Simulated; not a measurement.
Single-point calculation, with input and output: BHS

The run: single-point calculation of BHS (hydrogen boron sulfide), multiplicity 3. Method and program: r2SCAN/def2-TZVPPD, UKS.

The run did not end well. The geometry is that of the parent species in another charge or spin state. The geometry comes from this level: PBE0-D4/def2-TZVP.

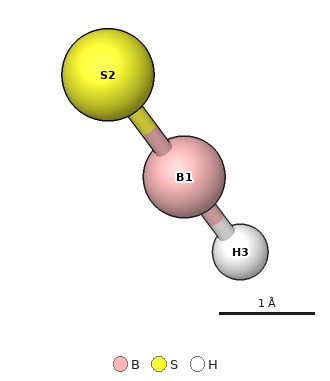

**Figure 1.** The structure as given in the input (ball-and-stick view, seen at an oblique angle; atoms are numbered from 1 in the order of the input). Bond lengths as drawn: B–H 1.17 Å and B–S 1.60 Å.

The input:
```yaml
crystal:
  periodic: [false, false, false]
  atoms:
    - {symbol: B, position_ang: [-0.038660, -0.014560, 0.134750]}
    - {symbol: S, position_ang: [0.399170, 0.147640, -1.393290]}
    - {symbol: H, position_ang: [-0.360510, -0.133080, 1.258530]}
basis:
  gaussian: {orbitals: def2-TZVPPD.json}
magnetization: {spin_polarized: true, initial_magnetization: 2}
accuracy: high
output: {orbitals: {seedname: orbitals}}
hamiltonian: {xc: r2scan}
```

Machine: 1 thread of Arm Neoverse V1, 24 GiB of memory available, shared host.

Run as:
```bash
dft run molecule.yaml --threads 1 --pin off --max-ram 3480MiB --events-out events.jsonl --progress --plain --runs-dir runs
```

The program's output:
```
Functional definition: r2SCAN
  name "r2SCAN"
  parameter k0 = 0.174
  parameter k1 = 0.065
  parameter a1 = 4.9479
  exchange = r2scan_x(k0 = k0, k1 = k1, a1 = a1)
  correlation = r2scan_c
1398 factors; integrals over basis functions are off by at most 4.0e-9 eV
mean field evaluation 1: about -11519.7350 eV, gradient 2.0e1 eV
mean field evaluation 2: about -11506.3269 eV, gradient 4.1e1 eV
mean field evaluation 4: about -11522.3732 eV, gradient 2.7e0 eV
mean field evaluation 8: about -11522.4378 eV, gradient 1.3e0 eV
mean field evaluation 16: about -11522.9936 eV, gradient 6.0e-5 eV
mean field evaluation 32: about -11522.9936 eV, gradient 4.8e-5 eV
mean field evaluation 64: about -11522.9936 eV, gradient 1.8e-3 eV
mean field evaluation 96: about -11522.4286 eV, gradient 8.4e-8 eV
mean field evaluation 128: about -11522.9936 eV, gradient 9.5e-5 eV
```

What the run reported:

| quantity | value |
| --- | --- |
| outcome | stopped at the time limit |
| wall time | 4.2 min |
| peak memory | 0.34 GiB |

What went wrong:

The run was cut off by its time limit, so the output is incomplete.
